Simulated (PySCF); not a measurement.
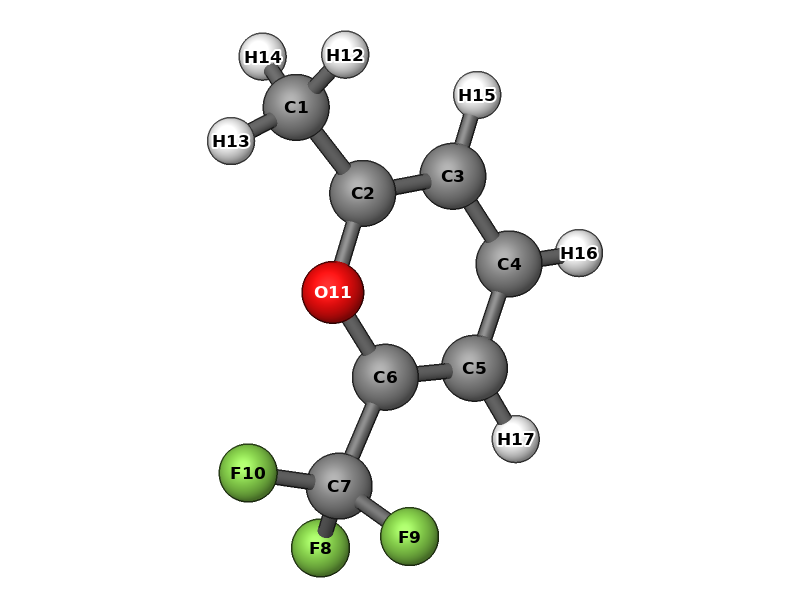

State: charge +1, singlet. The computed structure is the end point of a GFN2-xTB optimisation. No frequency run is at hand to confirm it as a minimum. Method: GIAO PBE0/pcSseg-1 NMR shielding, non-relativistic, gas phase (PySCF 2.14.0). Principal shieldings σ11 ≤ σ22 ≤ σ33, span Ω = σ33 − σ11, skew κ = 3(σiso − σ22)/Ω.

Give the shielding tensors of the O atoms.

```csv
atom,σ11,σ22,σ33,σiso,Ω,κ
O11,−215.3,−157.4,325.5,−15.7,540.9,0.79
```

Shieldings and span in ppm.

The PBE0/pcSseg-1 NMR shielding run behind this (17 atoms in its input) needed 46 s of wall time on one thread of Arm Neoverse V1, with a peak memory of 0.96 GiB. The host was shared with other jobs, which can slow a run.
